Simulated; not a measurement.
## Run report: WH2ClOF3, molecular dynamics (part 1 of 3)

System: WH2ClOF3.
Method: RKS B3LYP-D4/def2-SVP.

It belongs to a series of runs on one base structure; here: dynamics from the highest image of the converged band.

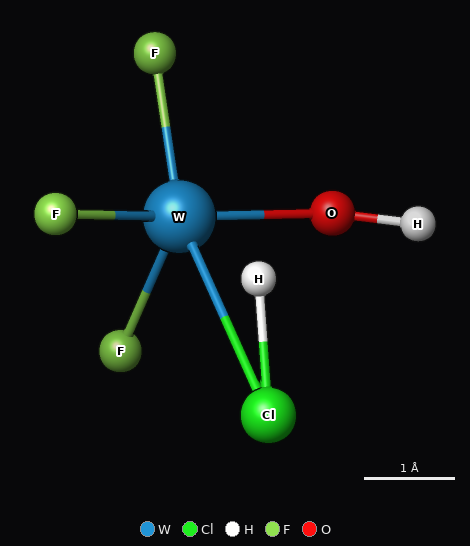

The structure as given in the input (ball-and-stick view, seen at a tilt). Sticks mark near contacts. Bond lengths as drawn: Cl–H 1.52 Å, Cl–W 2.88 Å, F–W 1.85 to 1.87 Å, H–O 0.97 Å and O–W 1.83 Å.

## Summary

- outcome: finished
- mean temperature over the second half: 941 K
- trajectory: 200 steps, 100 fs
- ensemble: nve
- temperature in the input: 300.0 K
- time step: 0.5 fs
- potential energy (last step): −24572.5599 eV
- mean-field energy (last step): −24572.2209 eV
- largest force (length of the vector) (last step): 1.421 eV/Å
- hardware: 4 threads of Arm Neoverse V1, 24 GiB of memory available, shared host
- wall time: 8.7 min (CPU time 33 min)
- peak memory: 0.29 GiB

## Remarks

So short a trajectory is not equilibrated.

## Input file
```yaml
crystal:
  periodic: [false, false, false]
  atoms:
    - { symbol: W, position_ang: [-0.121532, -0.038004, -0.241371] }
    - { symbol: Cl, position_ang: [0.833801, 0.179312, 2.466273] }
    - { symbol: H, position_ang: [1.244387, 0.088856, 1.000752] }
    - { symbol: F, position_ang: [0.215088, 1.782975, -0.319473] }
    - { symbol: F, position_ang: [-1.691081, 0.146348, 0.754241] }
    - { symbol: O, position_ang: [0.169984, -1.832452, -0.001569] }
    - { symbol: H, position_ang: [0.662161, -2.570176, 0.380557] }
    - { symbol: F, position_ang: [0.160093, -0.123957, -2.075812] }
basis:
  gaussian: { orbitals: def2-SVP }
hamiltonian:
  xc: b3lyp
  dispersion: d4
md:
  timestep: 0.5
  n_steps: 200
  ensemble: nve
  temperature: 300.0
  initial_velocities: maxwell_boltzmann
  seed: 10585
```

Run as:
```bash
dft run input.yaml --threads 4 --pin off --max-ram 5120MiB --backend cpu --events-out ev --progress --plain --runs-dir out
```

## What the program printed
```
Engine: dft, aarch64-unknown-linux-gnu
Functional definition: B3LYP
  parameter a0 = 0.2
  parameter ax = 0.72
  parameter ac = 0.81
  exchange = (1 - a0 - ax)*slater_x + ax*b88_x + a0*exact_x
  correlation = (1 - ac)*vwn_rpa_c + ac*lyp_c
1192 factors; integrals over basis functions are off by at most 2.5e-4 eV
mean field evaluation 1: about -24559.8628 eV, gradient 8.0e1 eV
mean field evaluation 2: about -24425.5439 eV, gradient 2.7e2 eV
mean field evaluation 4: about -24570.5954 eV, gradient 2.3e1 eV
mean field evaluation 8: about -24571.5385 eV, gradient 3.6e-1 eV
mean field evaluation 16: about -24571.6079 eV, gradient 7.8e-4 eV
mean field -24571.60788014 eV, -902.9899343611 hartree, gradient 5.0e-5 eV, S^2 0.000000; 0 other end points of the search recorded, 0 dependent functions left out
the calculation of the forces begins
reference -24571.60818560 eV, -902.9899455866 hartree; 34, 34 occupied and 82, 82 virtual orbitals, 1192 factors
md step     0: t =     0.00 fs  T =   300.0 K  F+E_penalty+E_count = -24571.93317883 eV  E_kin = 0.232668 eV  conserved = -24571.70051083 eV  (36 SCF iters)
these checks for a lower state are left out or cut short: starts, cluster_reference, orbital_swaps, neighbouring_geometries, increment
1192 factors; integrals over basis functions are off by at most 2.6e-4 eV
mean field -24571.60640698 eV, -902.9898802235 hartree, gradient 2.2e-5 eV, S^2 0.000000; 0 other end points of the search recorded, 0 dependent functions left out
the calculation of the forces begins
reference -24571.60671237 eV, -902.9898914462 hartree; 34, 34 occupied and 82, 82 virtual orbitals, 1192 factors
md step     1: t =     0.50 fs  T =   298.2 K  F+E_penalty+E_count = -24571.93177440 eV  E_kin = 0.231301 eV  conserved = -24571.70047361 eV  (41 SCF iters, 9 dispersion substeps)
[... from here on the SCF iterations and repeated set-up lines of each step are left out, up to the last step ...]
md step     2: t =     1.00 fs  T =   293.6 K  F+E_penalty+E_count = -24571.92809416 eV  E_kin = 0.227701 eV  conserved = -24571.70039279 eV  (41 SCF iters, 9 dispersion substeps)
md step     3: t =     1.50 fs  T =   287.6 K  F+E_penalty+E_count = -24571.92338132 eV  E_kin = 0.223073 eV  conserved = -24571.70030812 eV  (41 SCF iters, 9 dispersion substeps)
md step     4: t =     2.00 fs  T =   282.0 K  F+E_penalty+E_count = -24571.91895351 eV  E_kin = 0.218698 eV  conserved = -24571.70025570 eV  (41 SCF iters, 9 dispersion substeps)
md step     5: t =     2.50 fs  T =   277.7 K  F+E_penalty+E_count = -24571.91563231 eV  E_kin = 0.215377 eV  conserved = -24571.70025547 eV  (41 SCF iters, 9 dispersion substeps)
md step     6: t =     3.00 fs  T =   274.8 K  F+E_penalty+E_count = -24571.91342323 eV  E_kin = 0.213117 eV  conserved = -24571.70030615 eV  (42 SCF iters, 9 dispersion substeps)
md step     7: t =     3.50 fs  T =   272.3 K  F+E_penalty+E_count = -24571.91153709 eV  E_kin = 0.211152 eV  conserved = -24571.70038531 eV  (41 SCF iters, 9 dispersion substeps)
md step     8: t =     4.00 fs  T =   268.6 K  F+E_penalty+E_count = -24571.90874964 eV  E_kin = 0.208294 eV  conserved = -24571.70045535 eV  (40 SCF iters, 9 dispersion substeps)
md step     9: t =     4.50 fs  T =   262.4 K  F+E_penalty+E_count = -24571.90399536 eV  E_kin = 0.203518 eV  conserved = -24571.70047694 eV  (40 SCF iters, 9 dispersion substeps)
md step    10: t =     5.00 fs  T =   253.4 K  F+E_penalty+E_count = -24571.89697382 eV  E_kin = 0.196544 eV  conserved = -24571.70043002 eV  (40 SCF iters, 9 dispersion substeps)
md step    11: t =     5.50 fs  T =   242.6 K  F+E_penalty+E_count = -24571.88844901 eV  E_kin = 0.188120 eV  conserved = -24571.70032920 eV  (41 SCF iters, 9 dispersion substeps)
md step    12: t =     6.00 fs  T =   231.8 K  F+E_penalty+E_count = -24571.87999106 eV  E_kin = 0.179765 eV  conserved = -24571.70022651 eV  (42 SCF iters, 9 dispersion substeps)
md step    13: t =     6.50 fs  T =   223.1 K  F+E_penalty+E_count = -24571.87318089 eV  E_kin = 0.173000 eV  conserved = -24571.70018060 eV  (42 SCF iters, 9 dispersion substeps)
md step    14: t =     7.00 fs  T =   217.3 K  F+E_penalty+E_count = -24571.86872445 eV  E_kin = 0.168508 eV  conserved = -24571.70021678 eV  (42 SCF iters, 9 dispersion substeps)
md step    15: t =     7.50 fs  T =   213.7 K  F+E_penalty+E_count = -24571.86607242 eV  E_kin = 0.165765 eV  conserved = -24571.70030753 eV  (42 SCF iters, 9 dispersion substeps)
md step    16: t =     8.00 fs  T =   210.7 K  F+E_penalty+E_count = -24571.86382642 eV  E_kin = 0.163431 eV  conserved = -24571.70039502 eV  (41 SCF iters, 9 dispersion substeps)
md step    17: t =     8.50 fs  T =   206.6 K  F+E_penalty+E_count = -24571.86062690 eV  E_kin = 0.160198 eV  conserved = -24571.70042842 eV  (37 SCF iters, 9 dispersion substeps)
md step    18: t =     9.00 fs  T =   200.5 K  F+E_penalty+E_count = -24571.85593079 eV  E_kin = 0.155537 eV  conserved = -24571.70039383 eV  (41 SCF iters, 9 dispersion substeps)
md step    19: t =     9.50 fs  T =   193.3 K  F+E_penalty+E_count = -24571.85024407 eV  E_kin = 0.149931 eV  conserved = -24571.70031355 eV  (41 SCF iters, 9 dispersion substeps)
md step    20: t =    10.00 fs  T =   186.4 K  F+E_penalty+E_count = -24571.84479447 eV  E_kin = 0.144567 eV  conserved = -24571.70022790 eV  (42 SCF iters, 9 dispersion substeps)
md step    21: t =    10.50 fs  T =   181.5 K  F+E_penalty+E_count = -24571.84091105 eV  E_kin = 0.140736 eV  conserved = -24571.70017458 eV  (42 SCF iters, 9 dispersion substeps)
md step    22: t =    11.00 fs  T =   179.6 K  F+E_penalty+E_count = -24571.83942810 eV  E_kin = 0.139253 eV  conserved = -24571.70017521 eV  (42 SCF iters, 9 dispersion substeps)
md step    23: t =    11.50 fs  T =   180.7 K  F+E_penalty+E_count = -24571.84033593 eV  E_kin = 0.140106 eV  conserved = -24571.70023008 eV  (42 SCF iters, 9 dispersion substeps)
md step    24: t =    12.00 fs  T =   183.7 K  F+E_penalty+E_count = -24571.84277890 eV  E_kin = 0.142461 eV  conserved = -24571.70031748 eV  (41 SCF iters, 9 dispersion substeps)
md step    25: t =    12.50 fs  T =   187.0 K  F+E_penalty+E_count = -24571.84540335 eV  E_kin = 0.145004 eV  conserved = -24571.70039967 eV  (40 SCF iters, 9 dispersion substeps)
md step    26: t =    13.00 fs  T =   188.9 K  F+E_penalty+E_count = -24571.84695407 eV  E_kin = 0.146518 eV  conserved = -24571.70043617 eV  (41 SCF iters, 9 dispersion substeps)
md step    27: t =    13.50 fs  T =   188.9 K  F+E_penalty+E_count = -24571.84689891 eV  E_kin = 0.146495 eV  conserved = -24571.70040418 eV  (41 SCF iters, 9 dispersion substeps)
md step    28: t =    14.00 fs  T =   187.5 K  F+E_penalty+E_count = -24571.84576425 eV  E_kin = 0.145447 eV  conserved = -24571.70031695 eV  (41 SCF iters, 9 dispersion substeps)
md step    29: t =    14.50 fs  T =   186.6 K  F+E_penalty+E_count = -24571.84491067 eV  E_kin = 0.144686 eV  conserved = -24571.70022444 eV  (41 SCF iters, 9 dispersion substeps)
md step    30: t =    15.00 fs  T =   187.7 K  F+E_penalty+E_count = -24571.84576104 eV  E_kin = 0.145575 eV  conserved = -24571.70018596 eV  (41 SCF iters, 9 dispersion substeps)
md step    31: t =    15.50 fs  T =   191.7 K  F+E_penalty+E_count = -24571.84890312 eV  E_kin = 0.148674 eV  conserved = -24571.70022928 eV  (41 SCF iters, 9 dispersion substeps)
md step    32: t =    16.00 fs  T =   197.7 K  F+E_penalty+E_count = -24571.85367270 eV  E_kin = 0.153343 eV  conserved = -24571.70032981 eV  (41 SCF iters, 9 dispersion substeps)
md step    33: t =    16.50 fs  T =   203.8 K  F+E_penalty+E_count = -24571.85852217 eV  E_kin = 0.158093 eV  conserved = -24571.70042904 eV  (42 SCF iters, 9 dispersion substeps)
md step    34: t =    17.00 fs  T =   208.1 K  F+E_penalty+E_count = -24571.86190484 eV  E_kin = 0.161430 eV  conserved = -24571.70047512 eV  (41 SCF iters, 9 dispersion substeps)
md step    35: t =    17.50 fs  T =   209.7 K  F+E_penalty+E_count = -24571.86307484 eV  E_kin = 0.162623 eV  conserved = -24571.70045170 eV  (36 SCF iters, 9 dispersion substeps)
md step    36: t =    18.00 fs  T =   208.9 K  F+E_penalty+E_count = -24571.86235872 eV  E_kin = 0.161980 eV  conserved = -24571.70037909 eV  (41 SCF iters, 9 dispersion substeps)
md step    37: t =    18.50 fs  T =   207.0 K  F+E_penalty+E_count = -24571.86085992 eV  E_kin = 0.160563 eV  conserved = -24571.70029644 eV  (41 SCF iters, 9 dispersion substeps)
md step    38: t =    19.00 fs  T =   205.8 K  F+E_penalty+E_count = -24571.85985486 eV  E_kin = 0.159613 eV  conserved = -24571.70024179 eV  (41 SCF iters, 9 dispersion substeps)
md step    39: t =    19.50 fs  T =   206.2 K  F+E_penalty+E_count = -24571.86019528 eV  E_kin = 0.159957 eV  conserved = -24571.70023785 eV  (41 SCF iters, 9 dispersion substeps)
md step    40: t =    20.00 fs  T =   208.4 K  F+E_penalty+E_count = -24571.86194371 eV  E_kin = 0.161658 eV  conserved = -24571.70028609 eV  (42 SCF iters, 9 dispersion substeps)
md step    41: t =    20.50 fs  T =   211.4 K  F+E_penalty+E_count = -24571.86434691 eV  E_kin = 0.163980 eV  conserved = -24571.70036706 eV  (41 SCF iters, 9 dispersion substeps)
md step    42: t =    21.00 fs  T =   213.7 K  F+E_penalty+E_count = -24571.86614999 eV  E_kin = 0.165705 eV  conserved = -24571.70044469 eV  (41 SCF iters, 9 dispersion substeps)
md step    43: t =    21.50 fs  T =   213.6 K  F+E_penalty+E_count = -24571.86616382 eV  E_kin = 0.165684 eV  conserved = -24571.70047942 eV  (40 SCF iters, 9 dispersion substeps)
md step    44: t =    22.00 fs  T =   210.7 K  F+E_penalty+E_count = -24571.86387889 eV  E_kin = 0.163432 eV  conserved = -24571.70044664 eV  (41 SCF iters, 9 dispersion substeps)
md step    45: t =    22.50 fs  T =   205.6 K  F+E_penalty+E_count = -24571.85982867 eV  E_kin = 0.159473 eV  conserved = -24571.70035593 eV  (41 SCF iters, 9 dispersion substeps)
md step    46: t =    23.00 fs  T =   200.1 K  F+E_penalty+E_count = -24571.85542745 eV  E_kin = 0.155175 eV  conserved = -24571.70025279 eV  (41 SCF iters, 9 dispersion substeps)
md step    47: t =    23.50 fs  T =   196.1 K  F+E_penalty+E_count = -24571.85226326 eV  E_kin = 0.152068 eV  conserved = -24571.70019561 eV  (41 SCF iters, 9 dispersion substeps)
md step    48: t =    24.00 fs  T =   194.7 K  F+E_penalty+E_count = -24571.85121174 eV  E_kin = 0.150995 eV  conserved = -24571.70021684 eV  (41 SCF iters, 9 dispersion substeps)
md step    49: t =    24.50 fs  T =   195.5 K  F+E_penalty+E_count = -24571.85195219 eV  E_kin = 0.151654 eV  conserved = -24571.70029852 eV  (41 SCF iters, 9 dispersion substeps)
md step    50: t =    25.00 fs  T =   197.1 K  F+E_penalty+E_count = -24571.85323359 eV  E_kin = 0.152847 eV  conserved = -24571.70038659 eV  (42 SCF iters, 9 dispersion substeps)
md step    51: t =    25.50 fs  T =   197.6 K  F+E_penalty+E_count = -24571.85369126 eV  E_kin = 0.153263 eV  conserved = -24571.70042841 eV  (41 SCF iters, 9 dispersion substeps)
md step    52: t =    26.00 fs  T =   196.3 K  F+E_penalty+E_count = -24571.85265577 eV  E_kin = 0.152253 eV  conserved = -24571.70040324 eV  (41 SCF iters, 9 dispersion substeps)
md step    53: t =    26.50 fs  T =   193.6 K  F+E_penalty+E_count = -24571.85048918 eV  E_kin = 0.150162 eV  conserved = -24571.70032676 eV  (37 SCF iters, 9 dispersion substeps)
md step    54: t =    27.00 fs  T =   191.0 K  F+E_penalty+E_count = -24571.84836079 eV  E_kin = 0.148125 eV  conserved = -24571.70023586 eV  (41 SCF iters, 9 dispersion substeps)
md step    55: t =    27.50 fs  T =   190.2 K  F+E_penalty+E_count = -24571.84768221 eV  E_kin = 0.147514 eV  conserved = -24571.70016853 eV  (41 SCF iters, 9 dispersion substeps)
md step    56: t =    28.00 fs  T =   192.6 K  F+E_penalty+E_count = -24571.84950825 eV  E_kin = 0.149358 eV  conserved = -24571.70014993 eV  (41 SCF iters, 9 dispersion substeps)
md step    57: t =    28.50 fs  T =   198.5 K  F+E_penalty+E_count = -24571.85413474 eV  E_kin = 0.153949 eV  conserved = -24571.70018546 eV  (40 SCF iters, 9 dispersion substeps)
md step    58: t =    29.00 fs  T =   207.3 K  F+E_penalty+E_count = -24571.86101068 eV  E_kin = 0.160751 eV  conserved = -24571.70025982 eV  (41 SCF iters, 9 dispersion substeps)
md step    59: t =    29.50 fs  T =   217.4 K  F+E_penalty+E_count = -24571.86898442 eV  E_kin = 0.168644 eV  conserved = -24571.70034048 eV  (41 SCF iters, 9 dispersion substeps)
md step    60: t =    30.00 fs  T =   227.5 K  F+E_penalty+E_count = -24571.87681684 eV  E_kin = 0.176428 eV  conserved = -24571.70038903 eV  (41 SCF iters, 9 dispersion substeps)
md step    61: t =    30.50 fs  T =   236.5 K  F+E_penalty+E_count = -24571.88378511 eV  E_kin = 0.183408 eV  conserved = -24571.70037692 eV  (41 SCF iters, 9 dispersion substeps)
md step    62: t =    31.00 fs  T =   244.7 K  F+E_penalty+E_count = -24571.89010916 eV  E_kin = 0.189804 eV  conserved = -24571.70030548 eV  (41 SCF iters, 9 dispersion substeps)
md step    63: t =    31.50 fs  T =   253.6 K  F+E_penalty+E_count = -24571.89691467 eV  E_kin = 0.196703 eV  conserved = -24571.70021191 eV  (41 SCF iters, 9 dispersion substeps)
md step    64: t =    32.00 fs  T =   265.0 K  F+E_penalty+E_count = -24571.90564867 eV  E_kin = 0.205495 eV  conserved = -24571.70015322 eV  (40 SCF iters, 9 dispersion substeps)
md step    65: t =    32.50 fs  T =   279.9 K  F+E_penalty+E_count = -24571.91721791 eV  E_kin = 0.217049 eV  conserved = -24571.70016856 eV  (40 SCF iters, 9 dispersion substeps)
md step    66: t =    33.00 fs  T =   298.0 K  F+E_penalty+E_count = -24571.93139900 eV  E_kin = 0.231148 eV  conserved = -24571.70025140 eV  (40 SCF iters, 9 dispersion substeps)
md step    67: t =    33.50 fs  T =   317.9 K  F+E_penalty+E_count = -24571.94693577 eV  E_kin = 0.246582 eV  conserved = -24571.70035420 eV  (40 SCF iters, 9 dispersion substeps)
md step    68: t =    34.00 fs  T =   337.6 K  F+E_penalty+E_count = -24571.96225514 eV  E_kin = 0.261833 eV  conserved = -24571.70042204 eV  (40 SCF iters, 9 dispersion substeps)
md step    69: t =    34.50 fs  T =   355.7 K  F+E_penalty+E_count = -24571.97630656 eV  E_kin = 0.275881 eV  conserved = -24571.70042576 eV  (40 SCF iters, 9 dispersion substeps)
md step    70: t =    35.00 fs  T =   372.2 K  F+E_penalty+E_count = -24571.98902124 eV  E_kin = 0.288648 eV  conserved = -24571.70037305 eV  (40 SCF iters, 11 dispersion substeps)
md step    71: t =    35.50 fs  T =   388.0 K  F+E_penalty+E_count = -24572.00121333 eV  E_kin = 0.300917 eV  conserved = -24571.70029661 eV  (40 SCF iters, 11 dispersion substeps)
md step    72: t =    36.00 fs  T =   404.7 K  F+E_penalty+E_count = -24572.01408228 eV  E_kin = 0.313847 eV  conserved = -24571.70023495 eV  (37 SCF iters, 11 dispersion substeps)
md step    73: t =    36.50 fs  T =   423.4 K  F+E_penalty+E_count = -24572.02860994 eV  E_kin = 0.328393 eV  conserved = -24571.70021683 eV  (40 SCF iters, 11 dispersion substeps)
md step    74: t =    37.00 fs  T =   444.6 K  F+E_penalty+E_count = -24572.04510265 eV  E_kin = 0.344850 eV  conserved = -24571.70025288 eV  (40 SCF iters, 11 dispersion substeps)
md step    75: t =    37.50 fs  T =   467.6 K  F+E_penalty+E_count = -24572.06302099 eV  E_kin = 0.362688 eV  conserved = -24571.70033297 eV  (39 SCF iters, 11 dispersion substeps)
md step    76: t =    38.00 fs  T =   490.9 K  F+E_penalty+E_count = -24572.08114214 eV  E_kin = 0.380713 eV  conserved = -24571.70042882 eV  (40 SCF iters, 11 dispersion substeps)
md step    77: t =    38.50 fs  T =   512.5 K  F+E_penalty+E_count = -24572.09801209 eV  E_kin = 0.397511 eV  conserved = -24571.70050148 eV  (40 SCF iters, 11 dispersion substeps)
md step    78: t =    39.00 fs  T =   531.3 K  F+E_penalty+E_count = -24572.11255246 eV  E_kin = 0.412035 eV  conserved = -24571.70051787 eV  (40 SCF iters, 11 dispersion substeps)
md step    79: t =    39.50 fs  T =   546.8 K  F+E_penalty+E_count = -24572.12457134 eV  E_kin = 0.424103 eV  conserved = -24571.70046852 eV  (40 SCF iters, 11 dispersion substeps)
md step    80: t =    40.00 fs  T =   560.3 K  F+E_penalty+E_count = -24572.13488980 eV  E_kin = 0.434509 eV  conserved = -24571.70038041 eV  (40 SCF iters, 11 dispersion substeps)
md step    81: t =    40.50 fs  T =   573.3 K  F+E_penalty+E_count = -24572.14491307 eV  E_kin = 0.444606 eV  conserved = -24571.70030727 eV  (39 SCF iters, 11 dispersion substeps)
md step    82: t =    41.00 fs  T =   587.3 K  F+E_penalty+E_count = -24572.15580692 eV  E_kin = 0.455510 eV  conserved = -24571.70029717 eV  (39 SCF iters, 13 dispersion substeps)
md step    83: t =    41.50 fs  T =   602.7 K  F+E_penalty+E_count = -24572.16777090 eV  E_kin = 0.467412 eV  conserved = -24571.70035884 eV  (39 SCF iters, 13 dispersion substeps)
md step    84: t =    42.00 fs  T =   618.2 K  F+E_penalty+E_count = -24572.17990789 eV  E_kin = 0.479453 eV  conserved = -24571.70045489 eV  (38 SCF iters, 13 dispersion substeps)
md step    85: t =    42.50 fs  T =   632.1 K  F+E_penalty+E_count = -24572.19078334 eV  E_kin = 0.490254 eV  conserved = -24571.70052937 eV  (39 SCF iters, 13 dispersion substeps)
md step    86: t =    43.00 fs  T =   643.1 K  F+E_penalty+E_count = -24572.19927453 eV  E_kin = 0.498731 eV  conserved = -24571.70054386 eV  (39 SCF iters, 13 dispersion substeps)
md step    87: t =    43.50 fs  T =   650.7 K  F+E_penalty+E_count = -24572.20516756 eV  E_kin = 0.504672 eV  conserved = -24571.70049585 eV  (39 SCF iters, 13 dispersion substeps)
md step    88: t =    44.00 fs  T =   656.0 K  F+E_penalty+E_count = -24572.20921398 eV  E_kin = 0.508802 eV  conserved = -24571.70041244 eV  (39 SCF iters, 13 dispersion substeps)
md step    89: t =    44.50 fs  T =   660.7 K  F+E_penalty+E_count = -24572.21272286 eV  E_kin = 0.512391 eV  conserved = -24571.70033234 eV  (38 SCF iters, 13 dispersion substeps)
md step    90: t =    45.00 fs  T =   666.2 K  F+E_penalty+E_count = -24572.21696125 eV  E_kin = 0.516673 eV  conserved = -24571.70028793 eV  (38 SCF iters, 13 dispersion substeps)
md step    91: t =    45.50 fs  T =   673.5 K  F+E_penalty+E_count = -24572.22263869 eV  E_kin = 0.522343 eV  conserved = -24571.70029534 eV  (37 SCF iters, 13 dispersion substeps)
md step    92: t =    46.00 fs  T =   682.5 K  F+E_penalty+E_count = -24572.22964892 eV  E_kin = 0.529299 eV  conserved = -24571.70035041 eV  (38 SCF iters, 13 dispersion substeps)
md step    93: t =    46.50 fs  T =   692.0 K  F+E_penalty+E_count = -24572.23713941 eV  E_kin = 0.536710 eV  conserved = -24571.70042909 eV  (38 SCF iters, 13 dispersion substeps)
md step    94: t =    47.00 fs  T =   700.7 K  F+E_penalty+E_count = -24572.24389419 eV  E_kin = 0.543399 eV  conserved = -24571.70049481 eV  (39 SCF iters, 13 dispersion substeps)
md step    95: t =    47.50 fs  T =   707.1 K  F+E_penalty+E_count = -24572.24891545 eV  E_kin = 0.548405 eV  conserved = -24571.70051077 eV  (39 SCF iters, 13 dispersion substeps)
md step    96: t =    48.00 fs  T =   711.1 K  F+E_penalty+E_count = -24572.25198847 eV  E_kin = 0.551529 eV  conserved = -24571.70045969 eV  (39 SCF iters, 13 dispersion substeps)
md step    97: t =    48.50 fs  T =   713.8 K  F+E_penalty+E_count = -24572.25393175 eV  E_kin = 0.553572 eV  conserved = -24571.70035928 eV  (38 SCF iters, 13 dispersion substeps)
md step    98: t =    49.00 fs  T =   717.0 K  F+E_penalty+E_count = -24572.25630781 eV  E_kin = 0.556048 eV  conserved = -24571.70025941 eV  (38 SCF iters, 13 dispersion substeps)
```
